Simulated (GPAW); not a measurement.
# Collinear magnetic orders of free-standing triangular Fe monolayer, spacing 2.671 A with GPAW, part 2 of 2

Aim: find out whether free-standing triangular Fe monolayer, spacing 2.671 A carries moments, and which collinear order costs least.

GPAW 26.7.0; LDA; plane waves with GPAW's PAW setups, scalar-relativistic.

So far. Step 2 (Order 1, typed as ferro +): After 19 cycles the largest moment stands at 2.79 μB.

### 3. Start 2: antiferro q=(0,1/2,0) +-

Reversing part of the moments tests the sign of the couplings between them.

The cell is doubled to 2 atoms to hold this order. Its mesh is chosen so that both cells sample the same points.

The input, order2.py:

```python
import json
import numpy as np
from ase import Atoms
from ase.parallel import paropen, parprint
from gpaw import GPAW

atoms = Atoms(['Fe', 'Fe'],
    cell=[[2.671, 0.0, 0.0],
         [-2.671, 4.626308, 0.0],
         [0.0, 0.0, 14.0]],
    scaled_positions=[[0.0, 0.0, 0.5],
         [0.0, 0.5, 0.5]],
    pbc=True,
    magmoms=[2.8, -2.8])
atoms.calc = GPAW(mode={'name': 'pw', 'ecut': 550},
    xc='LDA',
    kpts={'size': (12, 6, 1), 'gamma': True},
    occupations={'name': 'fermi-dirac', 'width': 0.1},
    convergence={'density': 1e-05, 'energy': 1e-05},
    maxiter=200,
    txt='order2.txt')
e = atoms.get_potential_energy(force_consistent=True)
res = {'free_energy': e, 'energy_sigma0': atoms.get_potential_energy(), 'fermi_energy': atoms.calc.get_fermi_level()}
res['moments'] = atoms.get_magnetic_moments().tolist()
res['total'] = atoms.get_magnetic_moment()
parprint('site moments (muB):', np.round(res['moments'], 3))
parprint(f"total moment: {res['total']:.3f} muB")
parprint(f'free energy: {e:.6f} eV')
atoms.calc.write('order2.gpw')
with paropen('results.json', 'w') as f:
    json.dump(res, f)
```

On the command line:

```sh
OMP_NUM_THREADS=1 python3 order2.py > order2.log
```

Numbers of over 12 decimals in the logs are rounded to 6 here.

Output:

```text
site moments (muB): [ 2.745 -2.745]
total moment: -0.000 muB
free energy: -15.079229 eV

--- order2.txt ---
Input parameters:
  mode=PW(ecut=550),
  convergence={'density': 1e-05, 'energy': 1e-05},
  kpts=MonkhorstPack(size=(12, 6, 1), gamma=True),
  maxiter=200,
  occupations=Occupations(name='fermi-dirac', width=0.1),
  xc=XC(name='LDA')

Diagonalizing LCAO Hamiltonian
Converting LCAO to pw mode

         Fe
          Fe

Atoms  # Å, Bohr magnetons
|   | symbol |         x |        y |        z |    initial magnetic moments |
|---|--------|-----------|----------|----------|-----------------------------|
| 0 |     Fe |  0.000000 | 0.000000 | 7.000000 | ( 0.0000,  0.0000,  2.8000) |
| 1 |     Fe | -1.335500 | 2.313154 | 7.000000 | ( 0.0000,  0.0000, -2.8000) |

Unit cell  # Å
| periodic |         x |        y |         z |   lengths |     angles |
|----------|-----------|----------|-----------|-----------|------------|
|      yes |  2.671000 | 0.000000 |  0.000000 |  2.671000 |  90.000000 |
|      yes | -2.671000 | 4.626308 |  0.000000 |  5.342000 |  90.000000 |
|      yes |  0.000000 | 0.000000 | 14.000000 | 14.000000 | 119.999998 |

Number of symmetries: 4

BZ-sampling:
  Number of BZ points: 72
  Number of IBZ points: 38

  Monkhorst-Pack size: [12, 6, 1]
  Monkhorst-Pack shift: [0.041667, 0.083333, 0.0]

Plane wave coefficients: 5100
Cutoff: 550.0 eV

Spin-components: 2 (collinear spins)
Bands:           14
Projectors:      12
Spin-degeneracy: 1
Datatype:        complex128

Parallelization:
  kpt:    1
  domain: 1
  band:   1

Density:
  Valence electrons: 16.0
  Components: 2
  Grid points: [15 30 80]
  Charge: 0.0  # |e|

Potential:
  Grid points: [15 30 80]

[... setups left out ...]
Reference energy: -69115.878741  # eV

eigensolver:
  PPCG
  Converge bands: occupied
  niter=2

density mixing:
  MSR1-Mixer
  Pratt-step length: 0.05
  Maximum mixing coefficient: 0.75
  Old densities: 10
  SVD Regularization: 0.005
  Good broyden scale: 1.0
  Trust region scale: 1.0
  Backstep threshold: 4.0
  History deletion threshold: 6.0
  Fourier metric: weight=20.0, sigma=0.015

occupation numbers:
  Fermi-Dirac:
    width: 0.1000  # eV

poisson solver:
  ecut: 4400.0  # eV

xc functional:
  name: None

convergence criteria:
- Maximum integral of absolute [dens]ity change: 1e-05 electrons / valence electron
- Maximum [total energy] change in last 3 cyles: 1e-05 eV / valence electron
- Maximum integral of absolute [eigenst]ate change: 4e-08 eV^2 / valence electron
maximum number of iterations: 200

SCF iterations
|iter     |      energy | eigst |  dens |  magmom |
|---------|-------------|-------|-------|---------|
|iter:   1|       0s |  -15.558886 | +0.45 |       |  -0.0000|
|iter:   2|       5s |  -15.377388 | -1.20 | -0.75 |  +0.0000|
|iter:   3|       9s |  -14.960081 | -0.90 | -0.80 |  -0.0000|
|iter:   4|      14s |  -14.956361 | -1.56 | -1.24 |  +0.0000|
|iter:   5|      19s |  -14.969558 | -2.50 | -1.65 |  -0.0000|
|iter:   6|      23s |  -14.976690 | -2.77 | -1.90 |  +0.0000|
|iter:   7|      28s |  -14.977871 | -3.36 | -2.53 |  -0.0000|
|iter:   8|      33s |  -14.977958 | -3.73 | -2.73 |  +0.0000|
|iter:   9|      37s |  -14.977979c| -4.16 | -3.24 |  -0.0000|
|iter:  10|      42s |  -14.978024c| -4.52 | -3.77 |  +0.0003|
|iter:  11|      46s |  -14.978033c| -4.79 | -2.93 |  -0.0000|
|iter:  12|      51s |  -14.978032c| -5.07 | -4.06 |  -0.0001|
|iter:  13|      56s |  -14.978031c| -5.34 | -4.28 |  -0.0001|
|iter:  14|      60s |  -14.978030c| -5.59 | -4.08 |  -0.0001|
|iter:  15|      65s |  -14.978030c| -5.84 | -4.56 |  -0.0000|
|iter:  16|      70s |  -14.978030c| -6.10 | -4.80 |  -0.0000|
|iter:  17|      74s |  -14.978029c| -6.34 | -5.32c|  +0.0000|
|iter:  18|      78s |  -14.978029c| -6.56 | -5.41c|  +0.0000|
|iter:  19|      83s |  -14.978029c| -6.83 | -5.60c|  +0.0000|
|iter:  20|      87s |  -14.978029c| -7.04 | -5.39c|  -0.0000|
|iter:  21|      91s |  -14.978029c| -7.28 | -5.99c|  -0.0000|
|iter:  22|      94s |  -14.978029c| -7.44c| -5.90c|  -0.0000|

Converged in 22 steps
Energy contributions relative to reference atoms: (reference = -69115.878741)

Energy contributions:
  Kinetic:           8.222002
  Coulomb:          -6.988712
  Zero:             -0.036195
  External:          0.000000
  Xc:              -16.073924
  Entropy:          -0.202401
  Spinorbit:         0.000000
  ----------------------------
  Free energy:     -15.079229
  Extrapolated:    -14.978029

dipole moment: (-6.541438, -11.330152, -0.000140)  # |e|*Ang

Total magnetic moment: (0.000000, 0.000000, -0.000002)

Local magnetic moments
|        x |        y |         z |
|----------|----------|-----------|
| 0.000000 | 0.000000 |  2.744537 |  # Fe   0
| 0.000000 | 0.000000 | -2.744539 |  # Fe   1

Fermi level: -2.605
Eigenvalues  # (at kpt = [-0.000, 0.000, 0.000])
| band index |      eig [eV] | occ [0-1] |      eig [eV] | occ [0-1] |
|------------|---------------|-----------|---------------|-----------|
|          0 |        -7.902 |     1.000 |        -7.902 |     1.000 |
|          1 |        -5.934 |     1.000 |        -5.934 |     1.000 |
|          2 |        -5.400 |     1.000 |        -5.400 |     1.000 |
|          3 |        -5.276 |     1.000 |        -5.276 |     1.000 |
|          4 |        -4.402 |     1.000 |        -4.402 |     1.000 |
|          5 |        -4.252 |     1.000 |        -4.252 |     1.000 |
|          6 |        -3.303 |     0.999 |        -3.303 |     0.999 |
|          7 |        -2.480 |     0.223 |        -2.480 |     0.223 |
|          8 |        -2.317 |     0.053 |        -2.317 |     0.053 |
|          9 |        -2.291 |     0.042 |        -2.291 |     0.042 |
|         10 |        -1.653 |     0.000 |        -1.653 |     0.000 |
|         11 |        -1.440 |     0.000 |        -1.440 |     0.000 |
|         12 |        -0.971 |     0.000 |        -0.971 |     0.000 |
|         13 |         1.601 |     0.000 |         1.601 |     0.000 |

No gap
No difference between direct/indirect transitions
```

Wall time 1.7 min (1 MPI rank of Intel Xeon Platinum 8488C (Sapphire Rapids), shared host); peak memory 0.33 GiB.

Spin moment in the augmentation sphere by atom:

```tsv
atom	spin moment in the augmentation sphere (μB)
Fe1	2.74
Fe2	-2.74
```

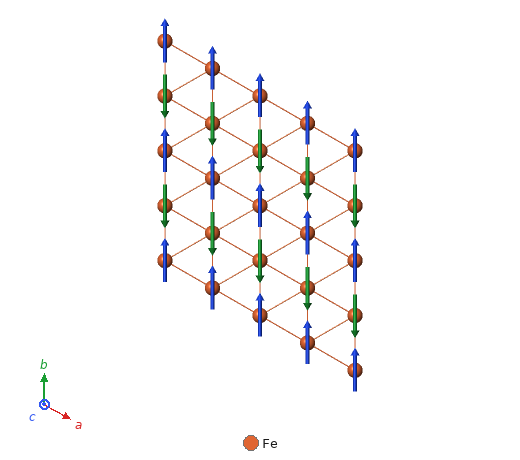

Spin moment in the augmentation sphere as arrows, the longest 2.74 μB. Up and down stand for the sign. Arrows give size and sign along the axis of quantisation, drawn up and down the page. The two directions have two colours. 4×2×1 cells are drawn. Some periodic images of atoms are drawn too.

This step gave:

| Property | Result |
| --- | --- |
| magnetization | 0 μB |
| final state | antiferromagnetic |

It lies 156 meV a seeded atom over the first start, and its largest moment is 2.74 μB against 2.79 μB.

### 4. Run 3 (no spin polarisation)

This run holds no moments, which gives a state to set the others against.

The input, nospin.py:

```python
import json
import numpy as np
from ase import Atoms
from ase.parallel import paropen, parprint
from gpaw import GPAW

atoms = Atoms(['Fe'],
    cell=[[2.671, 0.0, 0.0],
         [-1.3355, 2.313154, 0.0],
         [0.0, 0.0, 14.0]],
    scaled_positions=[[0.0, 0.0, 0.5]],
    pbc=True)
atoms.calc = GPAW(mode={'name': 'pw', 'ecut': 550},
    xc='LDA',
    kpts={'size': (12, 12, 1), 'gamma': True},
    occupations={'name': 'fermi-dirac', 'width': 0.1},
    convergence={'density': 1e-05, 'energy': 1e-05},
    maxiter=200,
    txt='nospin.txt')
e = atoms.get_potential_energy(force_consistent=True)
res = {'free_energy': e, 'energy_sigma0': atoms.get_potential_energy(), 'fermi_energy': atoms.calc.get_fermi_level()}
parprint(f'free energy: {e:.6f} eV')
atoms.calc.write('nospin.gpw')
with paropen('results.json', 'w') as f:
    json.dump(res, f)
```

On the command line:

```sh
OMP_NUM_THREADS=1 python3 nospin.py > nospin.log
```

Output:

```text
free energy: -6.768409 eV

--- nospin.txt ---
Input parameters:
  mode=PW(ecut=550),
  convergence={'density': 1e-05, 'energy': 1e-05},
  kpts=MonkhorstPack(size=(12, 12, 1), gamma=True),
  maxiter=200,
  occupations=Occupations(name='fermi-dirac', width=0.1),
  xc=XC(name='LDA')

Diagonalizing LCAO Hamiltonian
Converting LCAO to pw mode

       Fe

Atoms  # Å, Bohr magnetons
[...]
|------------|---------------|-----------|
|          0 |        -7.977 |     2.000 |
|          1 |        -4.326 |     2.000 |
|          2 |        -4.066 |     1.996 |
|          3 |        -4.066 |     1.996 |
|          4 |        -3.029 |     0.031 |
|          5 |        -3.029 |     0.031 |
|          6 |        -2.293 |     0.000 |
|          7 |         1.622 |     0.000 |
|          8 |         2.701 |     0.000 |

No gap
No difference between direct/indirect transitions


[key lines of the parts left out:]
Free energy:      -6.768409
Converged in 19 steps
dipole moment: (-3.270136, -5.664041, -0.000070)  # |e|*Ang
Fermi level: -3.445
```

Wall time 17 s (1 MPI rank); peak memory 0.18 GiB.

Numbers from this step:

* final state: non-magnetic (no spin polarisation)

It lies 927 meV a seeded atom over the first start.

### 5. An attempt with other settings

A slip in the input shows what the program catches and what it lets pass.

The input, run.py:

```python
import json
import numpy as np
from ase import Atoms
from ase.parallel import paropen, parprint
from gpaw import GPAW

atoms = Atoms(['Fe'],
    cell=[[2.671, 0.0, 0.0],
         [-1.3355, 2.313154, 0.0],
         [0.0, 0.0, 14.0]],
    scaled_positions=[[0.0, 0.0, 0.5]],
    pbc=True,
    magmoms=[2.8])
atoms.calc = GPAW(mode={'name': 'pw', 'ecut': 550},
    xc='LDA',
    kpts={'size': (12, 12, 1), 'gamma': True},
    occupations={'name': 'fermi-dirac', 'width': 0.1},
    convergence={'density': 1e-05, 'energy': 1e-05},
    nbands=2,
    maxiter=100,
    txt='run.txt')
e = atoms.get_potential_energy(force_consistent=True)
res = {'free_energy': e, 'energy_sigma0': atoms.get_potential_energy(), 'fermi_energy': atoms.calc.get_fermi_level()}
res['moments'] = atoms.get_magnetic_moments().tolist()
res['total'] = atoms.get_magnetic_moment()
parprint('site moments (muB):', np.round(res['moments'], 3))
parprint(f"total moment: {res['total']:.3f} muB")
parprint(f'free energy: {e:.6f} eV')
atoms.calc.write('run.gpw')
with paropen('results.json', 'w') as f:
    json.dump(res, f)
```

On the command line:

```sh
OMP_NUM_THREADS=1 python3 run.py > run.log
```

Output:

```text
ValueError: Too few bands!  Electrons: 8.0, bands: 2

--- run.txt ---
Input parameters:
  mode=PW(ecut=550),
  convergence={'density': 1e-05, 'energy': 1e-05},
  kpts=MonkhorstPack(size=(12, 12, 1), gamma=True),
  maxiter=100,
  nbands=2,
  occupations=Occupations(name='fermi-dirac', width=0.1),
  xc=XC(name='LDA')
```

The job ended after 1.4 s (1 MPI rank; peak memory 0.11 GiB).

The input was rejected at the start.

The program's message: “ValueError: Too few bands! Electrons: 8.0, bands: 2”

The fault put into the input: fewer bands than electrons.

There must be at least one state for every electron of the larger spin.

### 6. The states side by side

These are free energies at a smearing of 0.1 eV, so its entropy term is in the differences. They are divided by the number of seeded atoms, so that cells of unlike size compare. Wavevectors q in the names are fractions of the reciprocal vectors of the first run's cell.

Orders:

```tsv
start	final state	typed order kept	energy over the lowest (meV a seeded atom)	largest site moment (μB)	net moment (μB a primitive cell)	mesh matched	CPU time (s)
ferro +	ferromagnetic	yes	0	2.795	2.935	yes	31.16
antiferro q=(0,1/2,0) +-	antiferromagnetic	yes	156.1	2.745	0	yes	102.7
no spin polarisation	non-magnetic	-	927.3	0	0	yes	16.48
```

### 7. Outcome

- lowest state found: ferromagnetic (typed ferro +)
- largest site moment: 2.79 μB
- next state: antiferromagnetic, 156 meV a seeded atom higher
- energy gained by spin polarisation: 927 meV a seeded atom

What this shows: The lowest state found is ferromagnetic, reached from the start ferro +, with moments up to 2.79 μB. The next state costs 156 meV a seeded atom. This is the lowest of 3 finished starts, no proof of the ground state.

[Logs and program files are shortened in this print: banners, set-up blocks, solver, clock and traceback lines can be left out without a mark of their own.]

[Logs are printed without paths, hosts, clocks, repeated set-up lines and the standing remarks that a program may print on its own settings, such as how far it seeks lower states.]

[Hosts, paths, dates, database ids (printed as entryN), source tags and the programs' standing remarks are cut or masked in the printed files.]

[Where a cell is said to come from a database of computed structures, the database is the Materials Project.]
